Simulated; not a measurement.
# Geometry relaxation, with input and output: Rb₂PtP₂ (part 1 of 3)

Rb₂PtP₂ (10 atoms in the cell), computed with DFT, PBEsol, plane waves, PAW.

The structure was built on a prototype by a generator; it need not be a known phase. The run did not end well. Figures and captions count atoms from 1; the log counts them from 0 in places.

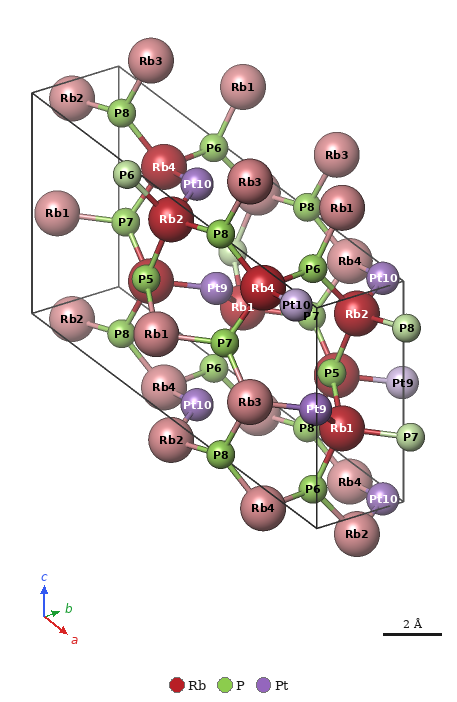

The structure as given in the input (ball-and-stick view of the cell 2 times as large as that of the calculation, set on its symmetry axes, seen slightly off an axis; neighbours outside the cell are drawn fainter; atoms are numbered from 1 in the order of the input). An atom can appear more than once, as a periodic image. Near neighbours in the periodic cell (some may lie outside the picture): Rb has 3 P at 2.38 to 2.40 Å and 1 Pt at 2.31 Å; P has 3 Rb at 2.38 to 2.40 Å; Pt has 2 Rb at 2.31 Å.

## Outcome

```csv
quantity,value
outcome,stopped at the time limit
space group (tolerance 0.01 Å),Cc (9)
final cell,"a = 8.176 Å, b = 8.176 Å, c = 7.440 Å, α = 125.55°, β = 125.55°, γ = 48.60°"
hardware,"4 threads of Arm Neoverse V1, 112 GiB of memory available, shared host"
wall time,5.7 min (CPU time 21 min)
peak memory,0.82 GiB
```

## What went wrong

The run was cut off by its time limit, so the output is incomplete.

## Input file
```yaml
crystal:
  lattice:
    - [6.41456745, -3.4824188, 0.0]
    - [6.41456745, 3.4824188, 0.0]
    - [-4.07844408, 0.0, 6.51801071]
  atoms:
    - { symbol: Rb, position: [0.548215, 0.377031, 0.367184] }
    - { symbol: Rb, position: [0.377031, 0.548215, 0.867184] }
    - { symbol: Rb, position: [0.863809, 0.713277, 0.3761] }
    - { symbol: Rb, position: [0.713277, 0.863809, 0.8761] }
    - { symbol: P, position: [0.258455, 0.476726, 0.50154] }
    - { symbol: P, position: [0.476726, 0.258455, 0.00154] }
    - { symbol: P, position: [0.646405, 0.693188, 0.515931] }
    - { symbol: P, position: [0.693188, 0.646405, 0.015931] }
    - { symbol: Pt, position: [0.849404, 0.073689, 0.489246] }
    - { symbol: Pt, position: [0.073689, 0.849404, 0.989246] }
kpoints:
  mp_grid: { grid: [4, 4, 4] }
hamiltonian:
  xc: pbesol
scf:
  occupations: { method: fermi_dirac, width: 0.03 }
relax:
  f_tol: 0.01
  cell: {}
  max_steps: 120
```

Run as:
```bash
dft run input.yaml --threads 4 --pin off --max-ram 4608MiB --backend cpu --events-out ev --progress --plain --runs-dir out
```

## The program's output
```
Engine: dft, aarch64-unknown-linux-gnu
Pseudopotentials: kind: paw
Pseudopotential: Rb, paw, valence charge 9, recommended cutoff 420 eV (normal), Rb.paw
Pseudopotential: P, paw, valence charge 5, recommended cutoff 420 eV (normal), P.paw
Pseudopotential: Pt, paw, valence charge 18, recommended cutoff 420 eV (normal), Pt.paw
Functional definition: PBEsol
  exchange = pbesol_x
  correlation = pbesol_c
Crystal: 10 atoms, lattice volume = 291.201 Å³
Basis set: ecut = 420 eV, 5687 PW (Γ), exchange–correlation on 100×100×108 points (8 copies of the dense FFT grid, shifted against one another)
Bands: 56, of which v1, the nominal top of the filled ones, is band 46 counted from 1 (45 counted from 0)
Symmetry: 2 space group operations
Space group: Cc (ITA 9), of the structure as read, at distance tolerance 6.6e-5 Å
k-points: 24 of 64 (time reversal used)
Non-local potential: Rb, projectors of the file, l = 0: 3, l = 1: 2, l = 2: 2
Non-local potential: P, projectors of the file, l = 0: 2, l = 1: 2, l = 2: 2
Non-local potential: Pt, projectors of the file, l = 0: 3, l = 1: 2, l = 2: 2, l = 3: 1
PAW form: soft (Blöchl's): semilocal exchange-correlation on the pseudo side does not see the compensation charge
PAW frozen core: Rb, regenerated for the run's functional, and the local potential with it (the file was generated under x = pbe(κ = 0.804, μ = 0.2195149727645171), c = pbe(β = 0.06672455060314922))
PAW frozen core: P, regenerated for the run's functional, and the local potential with it (the file was generated under x = pbe(κ = 0.804, μ = 0.2195149727645171), c = pbe(β = 0.06672455060314922))
PAW frozen core: Pt, regenerated for the run's functional, and the local potential with it (the file was generated under x = pbe(κ = 0.804, μ = 0.2195149727645171), c = pbe(β = 0.06672455060314922))
PAW one-centre angular grid: Rb, 110 points (default); XC on 64 Gauss nodes
PAW one-centre angular grid: P, 110 points (default); XC on 64 Gauss nodes
PAW one-centre angular grid: Pt, 590 points (default); XC on 64 Gauss nodes
Initial density: superposition of atomic densities (neutral atoms: chi_scale 0, normalization atom), corrected by the library's trained network
Initial wavefunctions: pseudopotential atomic-orbital guess
Functional: x = pbesol(κ = 0.804, μ = 0.12345679012345678), c = pbesol(β = 0.046)
SCF iter   1: F=—  HF=-40563.264320 eV  |F-HF|=—  |Δ(HF+E_count)|=         —  Δρ=1.91e-2  dr2=2.39e0  ethr=1.77e-3  ⟨swp⟩=10.6  Hψ=7224  notcnv=0  defer=3
preconditioner: auto → LDOS  [metal: Δε(μ)=0.035 eV  Ē_g=7.853 eV  σ=0.030 eV  W_gap=0.29  n_scr=58 (ndim 8)  ℏωp=17.9 eV  f_vac=0.119  D(μ)=6.87/eV (n_scr^D=48)  β→1.0]
SCF iter   2: F=—  HF=-40563.070792 eV  |F-HF|=—  |Δ(HF+E_count)|=   1.94e-1  Δρ=1.10e-2  dr2=4.77e-1  ethr=1.77e-3  ⟨swp⟩=2.6  Hψ=2235  notcnv=0  defer=29
SCF iter   3: F=—  HF=-40562.985724 eV  |F-HF|=—  |Δ(HF+E_count)|=   8.51e-2  Δρ=2.52e-3  dr2=3.06e-2  ethr=5.19e-4  ⟨swp⟩=2.3  Hψ=2272  notcnv=0  defer=29
SCF iter   4: F=—  HF=-40562.981296 eV  |F-HF|=—  |Δ(HF+E_count)|=   4.43e-3  Δρ=6.38e-4  dr2=1.90e-3  ethr=3.33e-5  ⟨swp⟩=3.1  Hψ=2486  notcnv=0  defer=29
SCF iter   5: F=—  HF=-40562.981177 eV  |F-HF|=—  |Δ(HF+E_count)|=   1.19e-4  Δρ=2.31e-4  dr2=2.28e-4  ethr=2.06e-6  ⟨swp⟩=2.3  Hψ=2289  notcnv=0  defer=29
SCF iter   6: F=—  HF=-40562.981185 eV  |F-HF|=—  |Δ(HF+E_count)|=   8.15e-6  Δρ=8.19e-5  dr2=2.84e-5  ethr=2.47e-7  ⟨swp⟩=2.3  Hψ=2093  notcnv=0  defer=29
SCF iter   7: F=—  HF=-40562.980974 eV  |F-HF|=—  |Δ(HF+E_count)|=   2.11e-4  Δρ=1.95e-5  dr2=1.28e-6  ethr=3.09e-8  ⟨swp⟩=2.6  Hψ=2532  notcnv=0  defer=29
SCF iter   8: F=—  HF=-40562.980974 eV  |F-HF|=—  |Δ(HF+E_count)|=   3.53e-7  Δρ=5.41e-6  dr2=1.01e-7  ethr=1.39e-9  ⟨swp⟩=2.7  Hψ=2718  notcnv=0  defer=29
SCF iter   9: F=-40562.980974 eV  HF=-40562.980974 eV  |F-HF|=7.49e-10  |Δ(HF+E_count)|=   5.17e-8  Δρ=1.60e-6  dr2=1.04e-8  ethr=1.09e-10  ⟨swp⟩=5.0  Hψ=4839  notcnv=0
SCF 1 converged in 9 iterations: F = -40562.980974 eV  dr2 = 1.04e-8
  greatest PAW one-centre occupation: 1.000 electrons in one spin orbital (limit 2), on the Pt atom at site 9 (counted from 0), in its partial waves of l = 0
relax step   1: F+E_penalty+E_count = -40562.98097435 eV  Δ(F+E_penalty+E_count) = +0.000e0 eV  max|allowed force component| = 1.932e0 eV/Å  Δτ_max = 0.0000 Å  P = +20.188 GPa  Ω = 291.201 Å³  (9 SCF iters, dr2 threshold 1.00e-7 eV, accepted)
Crystal: 10 atoms, lattice volume = 329.475 Å³
Basis set: ecut = 420 eV, 6439 PW (Γ), exchange–correlation on 100×100×108 points (8 copies of the dense FFT grid, shifted against one another)
Initial density: handed on by an earlier stage of this run
Initial wavefunctions: those handed on with the density
SCF iter   1: F=—  HF=-40568.270415 eV  |F-HF|=—  |Δ(HF+E_count)|=         —  Δρ=2.11e-2  dr2=5.57e0  ethr=3.10e-3  ⟨swp⟩=9.7  Hψ=5603  notcnv=0
preconditioner: auto → LDOS  [metal: Δε(μ)=0.010 eV  Ē_g=7.571 eV  σ=0.030 eV  W_gap=0.08  n_scr=58 (ndim 8)  ℏωp=16.9 eV  f_vac=0.133  D(μ)=16.83/eV (n_scr^D=156)  β→1.0]
SCF iter   2: F=—  HF=-40567.728421 eV  |F-HF|=—  |Δ(HF+E_count)|=   5.42e-1  Δρ=1.12e-2  dr2=4.60e-1  ethr=3.10e-3  ⟨swp⟩=2.5  Hψ=2246  notcnv=0  defer=1
SCF iter   3: F=—  HF=-40567.676683 eV  |F-HF|=—  |Δ(HF+E_count)|=   5.17e-2  Δρ=7.76e-3  dr2=3.74e-1  ethr=5.00e-4  ⟨swp⟩=3.0  Hψ=2728  notcnv=0  defer=1
SCF iter   4: F=—  HF=-40567.625189 eV  |F-HF|=—  |Δ(HF+E_count)|=   5.15e-2  Δρ=1.75e-3  dr2=1.57e-2  ethr=4.06e-4  ⟨swp⟩=2.1  Hψ=2080  notcnv=0  defer=1
SCF iter   5: F=—  HF=-40567.622496 eV  |F-HF|=—  |Δ(HF+E_count)|=   2.69e-3  Δρ=7.58e-4  dr2=2.84e-3  ethr=1.71e-5  ⟨swp⟩=3.0  Hψ=3000  notcnv=0  defer=1
SCF iter   6: F=—  HF=-40567.621889 eV  |F-HF|=—  |Δ(HF+E_count)|=   6.07e-4  Δρ=2.78e-4  dr2=4.86e-4  ethr=3.09e-6  ⟨swp⟩=2.2  Hψ=2059  notcnv=0  defer=1
SCF iter   7: F=—  HF=-40567.621575 eV  |F-HF|=—  |Δ(HF+E_count)|=   3.14e-4  Δρ=9.46e-5  dr2=5.10e-5  ethr=5.28e-7  ⟨swp⟩=2.1  Hψ=2166  notcnv=0  defer=1
SCF iter   8: F=—  HF=-40567.621565 eV  |F-HF|=—  |Δ(HF+E_count)|=   9.48e-6  Δρ=3.55e-5  dr2=6.95e-6  ethr=5.55e-8  ⟨swp⟩=2.1  Hψ=2143  notcnv=0  defer=1
SCF iter   9: F=-40567.621565 eV  HF=-40567.621565 eV  |F-HF|=4.55e-7  |Δ(HF+E_count)|=   4.14e-8  Δρ=1.14e-5  dr2=8.81e-7  ethr=1.09e-9  ⟨swp⟩=6.0  Hψ=5281  notcnv=0
SCF 2 converged in 9 iterations: F = -40567.621565 eV  dr2 = 8.81e-7
relax step   2: F+E_penalty+E_count = -40567.62156469 eV  Δ(F+E_penalty+E_count) = -4.641e0 eV  max|allowed force component| = 1.322e0 eV/Å  Δτ_max = 0.1068 Å  P = +11.687 GPa  Ω = 329.475 Å³  energy of the carried Pulay correction = -4.032e-3 eV  (9 SCF iters, dr2 threshold 1.00e-6 eV, accepted)
[... from here on the SCF iterations and repeated set-up lines of each step are left out, up to the last step ...]
SCF 3 converged in 10 iterations: F = -40571.206104 eV  dr2 = 9.93e-7
relax step   3: F+E_penalty+E_count = -40571.20610399 eV  Δ(F+E_penalty+E_count) = -3.585e0 eV  max|allowed force component| = 1.151e0 eV/Å  Δτ_max = 0.1996 Å  P = +6.078 GPa  Ω = 365.861 Å³  energy of the carried Pulay correction = -7.432e-3 eV  (10 SCF iters, dr2 threshold 1.00e-6 eV, accepted)
SCF 4 converged in 11 iterations: F = -40573.465846 eV  dr2 = 4.48e-7
relax step   4: F+E_penalty+E_count = -40573.46584576 eV  Δ(F+E_penalty+E_count) = -2.260e0 eV  max|allowed force component| = 1.159e0 eV/Å  Δτ_max = 0.1951 Å  P = +3.032 GPa  Ω = 388.251 Å³  energy of the carried Pulay correction = -9.347e-3 eV  (11 SCF iters, dr2 threshold 1.00e-6 eV, accepted)
SCF 5 converged in 11 iterations: F = -40575.512722 eV  dr2 = 4.64e-7
relax step   5: F+E_penalty+E_count = -40575.51272175 eV  Δ(F+E_penalty+E_count) = -2.047e0 eV  max|allowed force component| = 1.534e0 eV/Å  Δτ_max = 0.1951 Å  P = +0.669 GPa  Ω = 401.088 Å³  energy of the carried Pulay correction = -1.039e-2 eV  (11 SCF iters, dr2 threshold 1.00e-6 eV, accepted)
SCF 6 converged in 9 iterations: F = -40577.653021 eV  dr2 = 5.88e-7
relax step   6: F+E_penalty+E_count = -40577.65302093 eV  Δ(F+E_penalty+E_count) = -2.140e0 eV  max|allowed force component| = 1.949e0 eV/Å  Δτ_max = 0.1951 Å  P = -1.360 GPa  Ω = 406.021 Å³  energy of the carried Pulay correction = -1.078e-2 eV  (9 SCF iters, dr2 threshold 1.00e-6 eV, accepted)
SCF 7 converged in 9 iterations: F = -40580.241195 eV  dr2 = 3.94e-7
relax step   7: F+E_penalty+E_count = -40580.24119547 eV  Δ(F+E_penalty+E_count) = -2.588e0 eV  max|allowed force component| = 2.432e0 eV/Å  Δτ_max = 0.1901 Å  P = -3.160 GPa  Ω = 405.070 Å³  energy of the carried Pulay correction = -1.071e-2 eV  (9 SCF iters, dr2 threshold 1.00e-6 eV, accepted)
SCF 8 converged in 9 iterations: F = -40583.775448 eV  dr2 = 1.13e-7
relax step   8: F+E_penalty+E_count = -40583.77544838 eV  Δ(F+E_penalty+E_count) = -3.534e0 eV  max|allowed force component| = 3.262e0 eV/Å  Δτ_max = 0.1955 Å  P = -4.701 GPa  Ω = 400.671 Å³  energy of the carried Pulay correction = -1.036e-2 eV  (9 SCF iters, dr2 threshold 1.00e-6 eV, accepted)
SCF 9 converged in 10 iterations: F = -40588.119606 eV  dr2 = 1.50e-7
relax step   9: F+E_penalty+E_count = -40588.11960554 eV  Δ(F+E_penalty+E_count) = -4.344e0 eV  max|allowed force component| = 3.504e0 eV/Å  Δτ_max = 0.1950 Å  P = -5.101 GPa  Ω = 394.343 Å³  energy of the carried Pulay correction = -9.846e-3 eV  (10 SCF iters, dr2 threshold 1.00e-6 eV, accepted)
SCF 10 converged in 9 iterations: F = -40591.174958 eV  dr2 = 5.90e-7
relax step  10: F+E_penalty+E_count = -40591.17495796 eV  Δ(F+E_penalty+E_count) = -3.055e0 eV  max|allowed force component| = 1.767e0 eV/Å  Δτ_max = 0.1948 Å  P = -2.062 GPa  Ω = 388.809 Å³  energy of the carried Pulay correction = -9.393e-3 eV  (9 SCF iters, dr2 threshold 1.00e-6 eV, accepted)
SCF 11 converged in 8 iterations: F = -40592.417769 eV  dr2 = 5.43e-7
relax step  11: F+E_penalty+E_count = -40592.41776876 eV  Δ(F+E_penalty+E_count) = -1.243e0 eV  max|allowed force component| = 1.012e0 eV/Å  Δτ_max = 0.2000 Å  P = -2.060 GPa  Ω = 381.805 Å³  energy of the carried Pulay correction = -8.808e-3 eV  (8 SCF iters, dr2 threshold 1.00e-6 eV, accepted)
SCF 12 converged in 8 iterations: F = -40593.278423 eV  dr2 = 2.51e-7
relax step  12: F+E_penalty+E_count = -40593.27842264 eV  Δ(F+E_penalty+E_count) = -8.607e-1 eV  max|allowed force component| = 7.773e-1 eV/Å  Δτ_max = 0.2000 Å  P = -1.961 GPa  Ω = 372.552 Å³  energy of the carried Pulay correction = -8.018e-3 eV  (8 SCF iters, dr2 threshold 1.00e-6 eV, accepted)
SCF 13 converged in 9 iterations: F = -40594.215226 eV  dr2 = 8.74e-8
relax step  13: F+E_penalty+E_count = -40594.21522582 eV  Δ(F+E_penalty+E_count) = -9.368e-1 eV  max|allowed force component| = 9.575e-1 eV/Å  Δτ_max = 0.1948 Å  P = -2.831 GPa  Ω = 359.963 Å³  energy of the carried Pulay correction = -6.906e-3 eV  (9 SCF iters, dr2 threshold 1.00e-6 eV, accepted)
SCF 14 converged in 9 iterations: F = -40595.241626 eV  dr2 = 4.66e-7
relax step  14: F+E_penalty+E_count = -40595.24162574 eV  Δ(F+E_penalty+E_count) = -1.026e0 eV  max|allowed force component| = 8.587e-1 eV/Å  Δτ_max = 0.1923 Å  P = -2.580 GPa  Ω = 347.364 Å³  energy of the carried Pulay correction = -5.751e-3 eV  (9 SCF iters, dr2 threshold 1.00e-6 eV, accepted)
SCF 15 converged in 7 iterations: F = -40596.154164 eV  dr2 = 8.90e-7
relax step  15: F+E_penalty+E_count = -40596.15416443 eV  Δ(F+E_penalty+E_count) = -9.125e-1 eV  max|allowed force component| = 4.846e-1 eV/Å  Δτ_max = 0.1929 Å  P = -2.010 GPa  Ω = 335.154 Å³  energy of the carried Pulay correction = -4.588e-3 eV  (7 SCF iters, dr2 threshold 1.00e-6 eV, accepted)
SCF 16 converged in 8 iterations: F = -40596.567369 eV  dr2 = 1.16e-7
relax step  16: F+E_penalty+E_count = -40596.56736861 eV  Δ(F+E_penalty+E_count) = -4.132e-1 eV  max|allowed force component| = 1.859e0 eV/Å  Δτ_max = 0.1949 Å  P = +0.637 GPa  Ω = 317.064 Å³  energy of the carried Pulay correction = -2.780e-3 eV  (8 SCF iters, dr2 threshold 1.00e-6 eV, accepted)
SCF 17 converged in 8 iterations: F = -40597.098362 eV  dr2 = 6.86e-7
relax step  17: F+E_penalty+E_count = -40597.09836200 eV  Δ(F+E_penalty+E_count) = -5.310e-1 eV  max|allowed force component| = 7.527e-1 eV/Å  Δτ_max = 0.1940 Å  P = +0.044 GPa  Ω = 302.130 Å³  energy of the carried Pulay correction = -1.204e-3 eV  (8 SCF iters, dr2 threshold 1.00e-6 eV, accepted)
SCF 18 converged in 9 iterations: F = -40597.003559 eV  dr2 = 2.07e-7
relax step  18: F+E_penalty+E_count = -40597.00355873 eV  Δ(F+E_penalty+E_count) = +9.480e-2 eV  max|allowed force component| = 1.790e0 eV/Å  Δτ_max = 0.1961 Å  P = +3.635 GPa  Ω = 303.852 Å³  energy of the carried Pulay correction = -1.390e-3 eV  (9 SCF iters, dr2 threshold 1.00e-6 eV, rejected (line search))
SCF 19 converged in 15 iterations: F = -40597.433285 eV  dr2 = 2.67e-11
relax step  19: F+E_penalty+E_count = -40597.43328503 eV  Δ(F+E_penalty+E_count) = -3.349e-1 eV  max|allowed force component| = 5.221e-1 eV/Å  Δτ_max = 0.0981 Å  P = +0.018 GPa  Ω = 307.077 Å³  energy of the carried Pulay correction = -1.735e-3 eV  (15 SCF iters, accepted)
SCF 20 converged in 9 iterations: F = -40597.688915 eV  dr2 = 8.85e-7
relax step  20: F+E_penalty+E_count = -40597.68891522 eV  Δ(F+E_penalty+E_count) = -2.556e-1 eV  max|allowed force component| = 3.393e-1 eV/Å  Δτ_max = 0.0966 Å  P = +0.240 GPa  Ω = 310.212 Å³  energy of the carried Pulay correction = -2.066e-3 eV  (9 SCF iters, dr2 threshold 1.00e-6 eV, accepted)
SCF 21 converged in 9 iterations: F = -40597.950982 eV  dr2 = 2.99e-7
relax step  21: F+E_penalty+E_count = -40597.95098241 eV  Δ(F+E_penalty+E_count) = -2.621e-1 eV  max|allowed force component| = 3.544e-1 eV/Å  Δτ_max = 0.1496 Å  P = -0.328 GPa  Ω = 310.977 Å³  energy of the carried Pulay correction = -2.147e-3 eV  (9 SCF iters, dr2 threshold 1.00e-6 eV, accepted)
SCF 22 converged in 9 iterations: F = -40598.153960 eV  dr2 = 8.39e-8
relax step  22: F+E_penalty+E_count = -40598.15395964 eV  Δ(F+E_penalty+E_count) = -2.030e-1 eV  max|allowed force component| = 6.275e-1 eV/Å  Δτ_max = 0.1954 Å  P = -1.428 GPa  Ω = 311.667 Å³  energy of the carried Pulay correction = -2.219e-3 eV  (9 SCF iters, dr2 threshold 1.00e-6 eV, accepted)
SCF 23 converged in 8 iterations: F = -40598.566141 eV  dr2 = 5.95e-7
relax step  23: F+E_penalty+E_count = -40598.56614137 eV  Δ(F+E_penalty+E_count) = -4.122e-1 eV  max|allowed force component| = 1.071e0 eV/Å  Δτ_max = 0.1952 Å  P = -3.080 GPa  Ω = 304.558 Å³  energy of the carried Pulay correction = -1.466e-3 eV  (8 SCF iters, dr2 threshold 1.00e-6 eV, accepted)
SCF 24 converged in 8 iterations: F = -40599.012822 eV  dr2 = 1.58e-7
relax step  24: F+E_penalty+E_count = -40599.01282167 eV  Δ(F+E_penalty+E_count) = -4.467e-1 eV  max|allowed force component| = 1.284e0 eV/Å  Δτ_max = 0.1637 Å  P = -3.375 GPa  Ω = 295.815 Å³  energy of the carried Pulay correction = -5.138e-4 eV  (8 SCF iters, dr2 threshold 1.00e-6 eV, accepted)
SCF 25 converged in 8 iterations: F = -40599.884101 eV  dr2 = 4.07e-7
relax step  25: F+E_penalty+E_count = -40599.88410110 eV  Δ(F+E_penalty+E_count) = -8.713e-1 eV  max|allowed force component| = 6.283e-1 eV/Å  Δτ_max = 0.1634 Å  P = +0.950 GPa  Ω = 277.891 Å³  energy of the carried Pulay correction = +1.529e-3 eV  (8 SCF iters, dr2 threshold 1.00e-6 eV, accepted)
SCF 26 converged in 8 iterations: F = -40600.174101 eV  dr2 = 6.54e-8
relax step  26: F+E_penalty+E_count = -40600.17410076 eV  Δ(F+E_penalty+E_count) = -2.900e-1 eV  max|allowed force component| = 5.984e-1 eV/Å  Δτ_max = 0.1806 Å  P = +1.582 GPa  Ω = 276.271 Å³  energy of the carried Pulay correction = +1.720e-3 eV  (8 SCF iters, dr2 threshold 1.00e-6 eV, accepted)
SCF 27 converged in 8 iterations: F = -40600.400933 eV  dr2 = 1.50e-7
relax step  27: F+E_penalty+E_count = -40600.40093295 eV  Δ(F+E_penalty+E_count) = -2.268e-1 eV  max|allowed force component| = 1.419e-1 eV/Å  Δτ_max = 0.2000 Å  P = +0.162 GPa  Ω = 284.452 Å³  energy of the carried Pulay correction = +7.664e-4 eV  (8 SCF iters, dr2 threshold 1.00e-6 eV, accepted)
SCF 28 converged in 7 iterations: F = -40600.453514 eV  dr2 = 8.96e-7
relax step  28: F+E_penalty+E_count = -40600.45351444 eV  Δ(F+E_penalty+E_count) = -5.258e-2 eV  max|allowed force component| = 6.335e-2 eV/Å  Δτ_max = 0.1770 Å  P = +0.186 GPa  Ω = 285.753 Å³  energy of the carried Pulay correction = +6.173e-4 eV  (7 SCF iters, dr2 threshold 1.00e-6 eV, accepted)
SCF 29 converged in 8 iterations: F = -40600.461995 eV  dr2 = 2.45e-8
relax step  29: F+E_penalty+E_count = -40600.46199451 eV  Δ(F+E_penalty+E_count) = -8.480e-3 eV  max|allowed force component| = 1.185e-1 eV/Å  Δτ_max = 0.1204 Å  P = -0.310 GPa  Ω = 289.821 Å³  energy of the carried Pulay correction = +1.553e-4 eV  (8 SCF iters, dr2 threshold 2.92e-7 eV, accepted)
Crystal: 10 atoms, lattice volume = 287.313 Å³
Basis set: ecut = 420 eV, 5599 PW (Γ), exchange–correlation on 100×100×108 points (8 copies of the dense FFT grid, shifted against one another)
iter 1 solved again at ethr=1.24e-5 eV; its pass at ethr=3.10e-3 eV (dr2=1.14e-2 eV) is discarded
```
